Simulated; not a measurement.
Pt$_{4}$CS$_{8}$O: single-point calculation (part 1 of 2)

The run: single-point calculation of Pt$_{4}$CS$_{8}$O (slab, 14 atoms in the cell). Method and program: DFT PBE+D3(BJ), scalar-relativistic, plane waves, PAW, PAW set soft_1, no spin polarisation.

Figures and captions count atoms from 1; the log counts them from 0 in places.

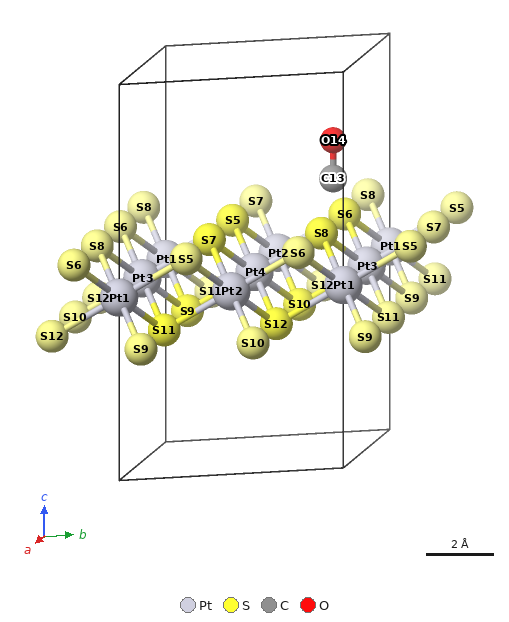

Figure 1. The structure (ball-and-stick view of the cell of the calculation, with the vacuum cut short, seen slightly off an axis; neighbours outside the cell are drawn fainter; atoms are numbered from 1 in the order of the input). An atom can appear more than once, as a periodic image.

## Input
```yaml
crystal:
  lattice:
    - [7.0826093988, 0.0, 0.0]
    - [-3.5413046994, 6.1337196644, 0.0]
    - [0.0, 0.0, 20.4838788224]
  atoms:
    - { symbol: Pt, position: [0.0, 0.0, 0.2559056054] }
    - { symbol: Pt, position: [0.0, 0.5, 0.2559056054] }
    - { symbol: Pt, position: [0.5, 0.0, 0.2559056054] }
    - { symbol: Pt, position: [0.5, 0.5, 0.2559056054] }
    - { symbol: S, position: [0.1666666667, 0.3333333333, 0.3165356951] }
    - { symbol: S, position: [0.1666666667, 0.8333333333, 0.3165356951] }
    - { symbol: S, position: [0.6666666667, 0.3333333333, 0.3165356951] }
    - { symbol: S, position: [0.6666666667, 0.8333333333, 0.3165356951] }
    - { symbol: S, position: [0.3333333333, 0.1666666667, 0.1952755157] }
    - { symbol: S, position: [0.3333333333, 0.6666666667, 0.1952755157] }
    - { symbol: S, position: [0.8333333333, 0.1666666667, 0.1952755157] }
    - { symbol: S, position: [0.8333333333, 0.6666666667, 0.1952755157] }
    - { symbol: C, position: [0.4166666667, 0.8333333333, 0.3834175593] }
    - { symbol: O, position: [0.4166666667, 0.8333333333, 0.4400474588] }
basis:
  ecutwfc: 420
kpoints:
  mp_grid: { grid: [6, 6, 1] }
hamiltonian:
  xc: pbe
  pseudopotentials: { kind: paw, paw: { folder: soft_1 } }
  dispersion: d3bj
scf:
  occupations: { method: gaussian, width: 0.05 }
output:
  forces: true
  eigenvalues: true
  write_density: true
  write_potential: true
  elf: true
  volumetric_format: npy
efield:
  axis: 3
  dipole_correction: true
  ramp_width: 0.04
```

Launch command:
```bash
dft run input.yaml --threads 2 --pin off --max-ram 6144MiB --backend cpu --events-out ev --progress --plain --runs-dir out
```

## Output
```
Engine: dft, aarch64-unknown-linux-gnu
Pseudopotentials: kind: paw
Pseudopotential: Pt, paw, valence charge 18, recommended cutoff 420 eV (normal), [file]
Pseudopotential: S, paw, valence charge 6, recommended cutoff 420 eV (normal), [file]
Pseudopotential: C, paw, valence charge 4, recommended cutoff 420 eV (normal), [file]
Pseudopotential: O, paw, valence charge 6, recommended cutoff 420 eV (normal), [file]
Functional definition: PBE
  parameter kappa = 0.804
  parameter beta = 0.06672455060314922
  exchange = pbe_x(kappa = kappa, mu = beta*pi^2/3)
  correlation = pbe_c(beta = beta)
Crystal: 14 atoms, lattice volume = 889.876 Å³
Basis set: ecut = 420 eV, 17463 PW (Γ), exchange–correlation on 96×96×288 points (8 copies of the dense FFT grid, shifted against one another)
Bands: 79, of which v1, the nominal top of the filled ones, is band 65 counted from 1 (64 counted from 0)
Symmetry: 2 space group operations
Space group: Cm (ITA 8), of the structure as read, at distance tolerance 9.6e-5 Å
k-points: 13 of 36 (time reversal used)
Non-local potential: Pt, projectors of the file, l = 0: 3, l = 1: 2, l = 2: 2, l = 3: 1
Non-local potential: S, projectors of the file, l = 0: 2, l = 1: 2, l = 2: 1
Non-local potential: C, projectors of the file, l = 0: 2, l = 1: 2, l = 2: 1
Non-local potential: O, projectors of the file, l = 0: 2, l = 1: 2, l = 2: 1
PAW form: soft (Blöchl's): semilocal exchange-correlation on the pseudo side does not see the compensation charge
PAW one-centre angular grid: Pt, 590 points (default); XC on 64 Gauss nodes
PAW one-centre angular grid: S, 110 points (default); XC on 64 Gauss nodes
PAW one-centre angular grid: C, 110 points (default); XC on 64 Gauss nodes
PAW one-centre angular grid: O, 110 points (default); XC on 64 Gauss nodes
Initial density: superposition of atomic densities (neutral atoms: chi_scale 0, normalization atom)
Initial wavefunctions: pseudopotential atomic-orbital guess
Functional: x = pbe(κ = 0.804, μ = 0.2195149727645171), c = pbe(β = 0.06672455060314922)
SCF iter   1: F=—  HF=-58144.962441 eV  |F-HF|=—  |Δ(HF+E_count)|=         —  Δρ=5.54e-2  dr2=3.31e1  ethr=3.10e-3  p=-0.000 e·Å  D=-3.78e-6 V/Å  ΔV_dip=0.00 eV  dr2_dipole=7.16e-2  V_vac-E_F(+/−)=5.01/5.01 eV  ⟨swp⟩=11.5  Hψ=5398  notcnv=0  defer=2
efield: sawtooth ramp at fractional position 0.7977 (placed from the atoms, in the widest stretch of the axis that holds none; the zero of the levels goes with the place), width 0.0400; the density the first Hamiltonian is built on has a dipole p = -0.000 e·Å; the dipole correction subtracts the counter field D = -3.78e-6 V/Å, which shifts the + side's vacuum level by +0.00 eV against the − side's; the planar-averaged density in the ramp window peaks in size at 5.2e-6 e/Å³
preconditioner: auto → Resta (q_TF=auto, 1.980 Å⁻¹)  ε∞=3.0  [insulator: Δε(μ)=1.034 eV  Ē_g=8.632 eV  σ=0.050 eV  W_gap=1.00  n_scr=108 (ndim 8)  ℏωp=12.2 eV  f_vac=0.679  D(μ)=0.00/eV (n_scr^D=0)  ε∞_Penn≈3.0  vacuum switching on, ρ_ref=5.4e-3 e/Å³]
SCF iter   2: F=—  HF=-58141.273531 eV  |F-HF|=—  |Δ(HF+E_count)|=    3.69e0  Δρ=3.02e-2  dr2=1.35e1  ethr=3.10e-3  p=-0.208 e·Å  D=-4.24e-2 V/Å  ΔV_dip=0.87 eV  dr2_dipole=2.78e-1  V_vac-E_F(+/−)=6.55/5.68 eV  ⟨swp⟩=4.1  Hψ=2798  notcnv=0  defer=77
SCF iter   3: F=—  HF=-58138.898843 eV  |F-HF|=—  |Δ(HF+E_count)|=    2.37e0  Δρ=1.20e-2  dr2=7.06e-1  ethr=3.10e-3  p=-0.014 e·Å  D=-2.93e-3 V/Å  ΔV_dip=0.06 eV  dr2_dipole=3.29e-2  V_vac-E_F(+/−)=5.63/5.57 eV  ⟨swp⟩=3.9  Hψ=2069  notcnv=0  defer=64
SCF iter   4: F=—  HF=-58138.874744 eV  |F-HF|=—  |Δ(HF+E_count)|=   2.41e-2  Δρ=6.20e-3  dr2=7.63e-1  ethr=5.43e-4  p=-0.125 e·Å  D=-2.54e-2 V/Å  ΔV_dip=0.52 eV  dr2_dipole=1.46e-1  V_vac-E_F(+/−)=5.68/5.16 eV  ⟨swp⟩=3.0  Hψ=2054  notcnv=0  defer=64
SCF iter   5: F=—  HF=-58138.799079 eV  |F-HF|=—  |Δ(HF+E_count)|=   7.57e-2  Δρ=1.31e-3  dr2=1.97e-2  ethr=5.43e-4  p=-0.022 e·Å  D=-4.48e-3 V/Å  ΔV_dip=0.09 eV  dr2_dipole=1.57e-4  V_vac-E_F(+/−)=5.40/5.31 eV  ⟨swp⟩=3.0  Hψ=1248  notcnv=0  defer=64
SCF iter   6: F=—  HF=-58138.799703 eV  |F-HF|=—  |Δ(HF+E_count)|=   6.24e-4  Δρ=8.29e-4  dr2=5.76e-3  ethr=1.52e-5  p=-0.022 e·Å  D=-4.39e-3 V/Å  ΔV_dip=0.09 eV  dr2_dipole=7.71e-5  V_vac-E_F(+/−)=5.38/5.29 eV  ⟨swp⟩=2.0  Hψ=1785  notcnv=0  defer=64
SCF iter   7: F=—  HF=-58138.799078 eV  |F-HF|=—  |Δ(HF+E_count)|=   6.25e-4  Δρ=2.25e-4  dr2=5.28e-4  ethr=4.43e-6  p=-0.025 e·Å  D=-5.18e-3 V/Å  ΔV_dip=0.11 eV  dr2_dipole=2.00e-5  V_vac-E_F(+/−)=5.40/5.29 eV  ⟨swp⟩=2.0  Hψ=1590  notcnv=0  defer=64
SCF iter   8: F=—  HF=-58138.799307 eV  |F-HF|=—  |Δ(HF+E_count)|=   2.29e-4  Δρ=8.22e-5  dr2=1.21e-4  ethr=4.06e-7  p=-0.026 e·Å  D=-5.35e-3 V/Å  ΔV_dip=0.11 eV  dr2_dipole=3.91e-6  V_vac-E_F(+/−)=5.39/5.28 eV  ⟨swp⟩=2.0  Hψ=1534  notcnv=0  defer=64
SCF iter   9: F=—  HF=-58138.799330 eV  |F-HF|=—  |Δ(HF+E_count)|=   2.27e-5  Δρ=4.24e-5  dr2=3.90e-5  ethr=9.32e-8  p=-0.026 e·Å  D=-5.23e-3 V/Å  ΔV_dip=0.11 eV  dr2_dipole=1.45e-6  V_vac-E_F(+/−)=5.39/5.28 eV  ⟨swp⟩=2.0  Hψ=1483  notcnv=0  defer=64
SCF iter  10: F=—  HF=-58138.799732 eV  |F-HF|=—  |Δ(HF+E_count)|=   4.02e-4  Δρ=1.69e-5  dr2=3.91e-6  ethr=3.00e-8  p=-0.025 e·Å  D=-5.14e-3 V/Å  ΔV_dip=0.11 eV  dr2_dipole=1.27e-10  V_vac-E_F(+/−)=5.39/5.28 eV  ⟨swp⟩=2.2  Hψ=1398  notcnv=0  defer=64
SCF iter  11: F=—  HF=-58138.799733 eV  |F-HF|=—  |Δ(HF+E_count)|=   8.92e-7  Δρ=6.05e-6  dr2=4.82e-7  ethr=3.01e-9  p=-0.025 e·Å  D=-5.13e-3 V/Å  ΔV_dip=0.10 eV  dr2_dipole=1.23e-9  V_vac-E_F(+/−)=5.38/5.28 eV  ⟨swp⟩=2.1  Hψ=1532  notcnv=0  defer=64
SCF iter  12: F=-58138.799733 eV  HF=-58138.799733 eV  |F-HF|=2.12e-9  |Δ(HF+E_count)|=   1.51e-7  Δρ=3.03e-6  dr2=9.94e-8  ethr=7.69e-11  p=-0.025 e·Å  D=-5.11e-3 V/Å  ΔV_dip=0.10 eV  dr2_dipole=2.98e-9  V_vac-E_F(+/−)=5.38/5.28 eV  ⟨swp⟩=25.3  Hψ=9229  notcnv=0
SCF 1 converged in 12 iterations: F = -58138.799733 eV  dr2 = 9.94e-8
  greatest PAW one-centre occupation: 1.000 electrons in one spin orbital (limit 2), on the Pt atom at site 2 (counted from 0), in its partial waves of l = 0
```

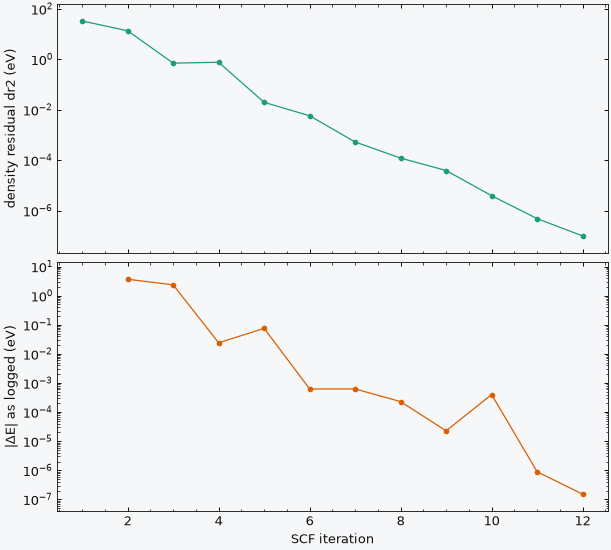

Figure 2. Convergence of the self-consistent field: density residual dr2 and size of the energy change against the SCF iteration. The residual falls almost steadily, with no more than small rises.

```
WARN: The output density's exchange-correlation potential varies sharply where the density is thin. Do not read a vacuum level from v_tot or v_xc, or from such a field of the output density. On a cell that repeats whose density bears no net charge and no dipole along the vacuum's axis use v_es (v_loc + v_h of the components); under efield.dipole_correction with no amplitude use v_es + v_field, which holds any external_charges[].barrier, or the levels of the report's work_function block, which leave it out; under a non-zero efield.amplitude the vacuum is tilted and has no level; on a cell that repeats and bears such a dipole with no correction it is tilted too, and efield.dipole_correction with no amplitude gives each side of its ramp a level where efield: is served; in a cell that repeats whose density bears a net charge (total_charge, or a fill off its count) it is curved and has none; of a slab under crystal.periodic whose density bears no net charge use v_es, which has a level on each side, short of where the two are joined; of another it falls or rises all the way out and has none; of a slab beside external_charges read slab_vacuum_level instead, which it has where they leave it neutral. The grid or the basis barely resolves most such structure, and the values can differ between equally converged runs; as a rule a tighter scf.convergence.dr2_threshold does not remove it. Where the density itself ripples (under the LDA too) a higher basis.ecutwfc lessens it. The files hold the spikes' plane waves up to the density's cutoff. Files: v_tot_of_output_density and the like, and their columns of v_z.tsv (output.write_potential); v_xc_of_output_density and the like, and their columns of v_comp_z.tsv (output.write_potential_components). Measured: with its Gaussian average of σ = 0.25 Å subtracted twice, the exchange-correlation potential is over 0.1 eV at 38 of the grid points where the equally averaged density (valence and model cores) is under 1e-3 e/Å³, and 0.162 eV at the most among them, at an averaged density of 8.3e-4 e/Å³. The input density's (outcome.potential() and, of a run that writes arrays, v_tot and v_xc) is over 0.1 eV, so measured, at 30 points of its own thin density, 0.166 eV at the most. See output.write_potential in the manual, Limitations
SCF converged after 12 iterations
Free energy (F): -58138.799733 eV
Harris-Foulkes:  -58138.799733 eV  (|F-HF|=2.12e-9)
Internal energy: -58138.799733 eV  (E = F + TS)
E sigma→0 (E₀):  -58138.799733 eV
Fermi energy:    -1.005906 eV
Dipole field:    D = -0.005149 V/Å  (p = -0.025322 e·Å, saw-weighted, corrected)
Work function:   Φ+ = 5.3849 eV   Φ− = 5.2794 eV
Levels:          The Fermi level and band energies are counted from a zero that moves with the ramp; work functions are not
--- Per-component energies (eV) ---
  E_band       = -2832.459140
  E_kinetic    = 3472.595365
  E_local      = -87337.067402  (includes V_loc(G=0)·N_el)
  E_nonlocal   = 1166.957932
  E_hartree    = 41575.676778
  E_xc         = -1753.555775
  E_vxc        = -1888.894714  (∫ρ·V_xc dr)
  E_paw        = -43064.202014  (= ΣΔE_a)
  E_vpaw       = -1396.736097  (= ΣTr[D̂ρ^β])
  E_aug_tail   = 0.005177  (compensation charges beyond the density's cutoff)
  E_efield     = 0.000065  (sawtooth field / dipole correction)
  E_vefield    = -0.676302  (∫n·V_field dr)
  E_ewald      = 27804.381098
  E_disp       = -3.590957  (pairwise vdW)
  E_smearing   = -0.000000  (= −TS)
  E_closure    = -0.000000  (closes the sum)
  Σ components = -58138.799733   (vs F -58138.799733, Δ=0.00e0)
```

The PBE+D3(BJ) single point behind this (14 atoms in its input) took 2 min of wall time on 2 threads of Arm Neoverse N1, with a peak memory of 1.4 GiB. The host was shared, so the time is rough. The program was a development build.
